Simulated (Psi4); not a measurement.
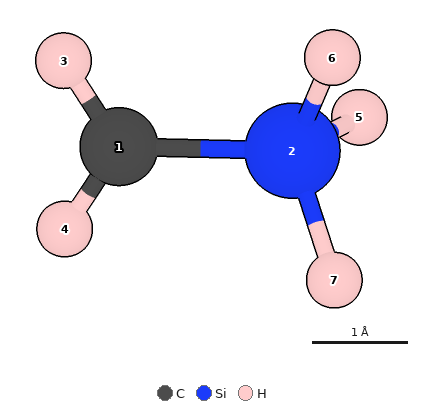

The structure (ball-and-stick view, seen at a tilt; atoms are numbered from 1 in the order of the input).

## CH5Si: single-point calculation

CH5Si, multiplicity 2, SMILES [CH2][SiH3], computed with tau-HCTHh/pcseg-2, UKS, IEF-PCM solvent dimethylsulfoxide (Psi4 1.11).

The run did not end well. The geometry comes from this level: PBE0-D4/def2-TZVP.

Input (calc.py):
```python
import psi4

psi4.set_memory(1600000000)
psi4.set_num_threads(1)
psi4.core.set_output_file('run.log', False)

geom = psi4.geometry("""
0 2
C     -0.172600    -1.103000     0.047400
Si     0.132300     0.709800    -0.029000
H     -1.139000    -1.522200     0.308500
H      0.588300    -1.834800    -0.203800
H     -0.191200     1.256600    -1.379100
H     -0.719700     1.420100     0.961800
H      1.563100     1.005600     0.248500
symmetry c1
""")

options = {'reference': 'uks', 'scf_type': 'cd', 'basis_guess': '3-21G', 'pcm': True}
psi4.set_options(options)
psi4.pcm_helper("""
  Units = Angstrom
  Medium {
    SolverType = IEFPCM
    Solvent = DMSO
  }
  Cavity {
    Type = GePol
    RadiiSet = Bondi
    Scaling = True
    Area = 0.3
    Mode = Implicit
  }
""")

energy_value, wavefunction = psi4.energy("t-hcthh/pcseg-2", return_wfn=True)
print('E =', round(energy_value, 9))
for k, v in sorted(psi4.core.scalar_variables().items()):
    print(f'{k:45s} {v:18.10f}')
```

Machine: 1 thread of AMD EPYC (Zen 3), 24 GiB of memory available, shared host.

Run as:
```bash
python calc.py
```

What the program printed:
```
PCM or DDX continuum solvation does not make use of molecular symmetry: further calculations in C1 point group.

  //>>>>>>>>>>>>>>>>>>>>>>>>>>>>>>>>>>>//
  //       Guess SCF, 3-21G Basis      //
  //<<<<<<<<<<<<<<<<<<<<<<<<<<<<<<<<<<<//

   => Loading Basis Set <=

    Name: 3-21G
    Role: ORBITAL
    Keyword: BASIS

         ---------------------------------------------------------
                           SCF Castup computation
         ---------------------------------------------------------
                                   SCF
                              UKS Reference
                        1 Threads,   1525 MiB Core
         ---------------------------------------------------------

  ==> Geometry <==

    Molecular point group: c1
    Full point group: C1

    Geometry (in Angstrom), charge = 0, multiplicity = 2:

       Center              X                  Y                   Z               Mass
    ------------   -----------------  -----------------  -----------------  -----------------
         C           -0.211084974938    -1.257386439403     0.054222731948    12.000000000000
         SI           0.093815025062     0.555413560597    -0.022177268052    27.976926534650
         H           -1.177484974938    -1.676586439403     0.315322731948     1.007825032230
         H            0.549815025062    -1.989186439403    -0.196977268052     1.007825032230
         H           -0.229684974938     1.102213560597    -1.372277268052     1.007825032230
         H           -0.758184974938     1.265713560597     0.968622731948     1.007825032230
         H            1.524615025062     0.851213560597     0.255322731948     1.007825032230

  Running in c1 symmetry.

  Rotational constants: A =      2.23180  B =      0.40239  C =      0.38621 [cm^-1]
  Rotational constants: A =  66907.57710  B =  12063.20013  C =  11578.32774 [MHz]
  Nuclear repulsion =   56.021931243613906

  Charge       = 0
  Multiplicity = 2
  Electrons    = 25
  Nalpha       = 13
  Nbeta        = 12

  ==> Algorithm <==

  SCF Algorithm Type is CD.
  DIIS enabled.
  MOM disabled.
  Fractional occupation disabled.
  Guess Type is SAD.
  Energy threshold   = 1.00e-06
  Density threshold  = 1.00e-06
  Integral threshold = 1.00e-12

  ==> Primary Basis <==

  Basis Set: 3-21G
    Blend: 3-21G
    Number of shells: 22
    Number of basis functions: 32
    Number of Cartesian functions: 32
    Spherical Harmonics?: false
    Max angular momentum: 1

  ==> DFT Potential <==

   => LibXC <=

    Version 7.1.2

   => Composite Functional: T-HCTHH <=

    Hybrid Tau HCTH Meta-GGA XC Functional

    Deriv               =              1
    GGA                 =           TRUE
    Meta                =           TRUE

    Exchange Hybrid     =           TRUE
    MP2 Hybrid          =          FALSE

   => Exchange Functionals <=

    1.0000   XC_HYB_MGGA_X_TAU_HCTH

   => Exact (HF) Exchange <=

    0.1500               HF

   => Correlation Functionals <=

    1.0000   XC_GGA_C_HYB_TAU_HCTH

   => LibXC Density Thresholds  <==

    XC_GGA_C_HYB_TAU_HCTH:  1.00E-14
    XC_HYB_MGGA_X_TAU_HCTH:  1.00E-15

   => Molecular Quadrature <=

    Radial Scheme          =       TREUTLER
    Pruning Scheme         =           NONE
    Nuclear Scheme         =       TREUTLER

    Blocking Scheme        =         OCTREE
    BS radius alpha        =              1
    Pruning alpha          =              1
    Radial Points          =             75
    Spherical Points       =            302
    Total Points           =         152043
    Total Blocks           =           1190
    Max Points             =            256
    Max Functions          =             32
    Weights Tolerance      =       1.00E-15

  ==> Integral Setup <==

  ==> CDJK: Cholesky-decomposed J/K Matrices <==

    J tasked:                     Yes
    K tasked:                     Yes
    wK tasked:                     No
    Integrals threads:              1
    Memory [MiB]:                 835
    Algorithm:                   Core
    Integral Cache:              NONE
    Schwarz Cutoff:             1E-12
    Cholesky tolerance:      1.00E-04
    No. Cholesky vectors:         136

  Cached 100.0% of DFT collocation blocks in 0.302 [GiB].

  Minimum eigenvalue in the overlap matrix is 2.4977197177E-02.
  Reciprocal condition number of the overlap matrix is 6.6030408897E-03.
    Using symmetric orthogonalization.

  ==> Pre-Iterations <==

  SCF Guess: Superposition of Atomic Densities via on-the-fly atomic UHF (no occupation information).

   -------------------------
    Irrep   Nso     Nmo
   -------------------------
     A         32      32
   -------------------------
    Total      32      32
   -------------------------

  ==> Iterations <==

                        Total Energy        Delta E     RMS |[F,P]|
```

Standard output:
```
Traceback (most recent call last):
  [frames left out]
AttributeError: 'NoneType' object has no attribute 'compute_PCM_terms'
```

What the run reported:

- outcome: ended with an error
- wall time: 2.3 s
- peak memory: 0.48 GiB

Settings chosen away from the usual ones: basis_guess set to 3-21G. The run ended with an error: “AttributeError: 'NoneType' object has no attribute 'compute_PCM_terms'”
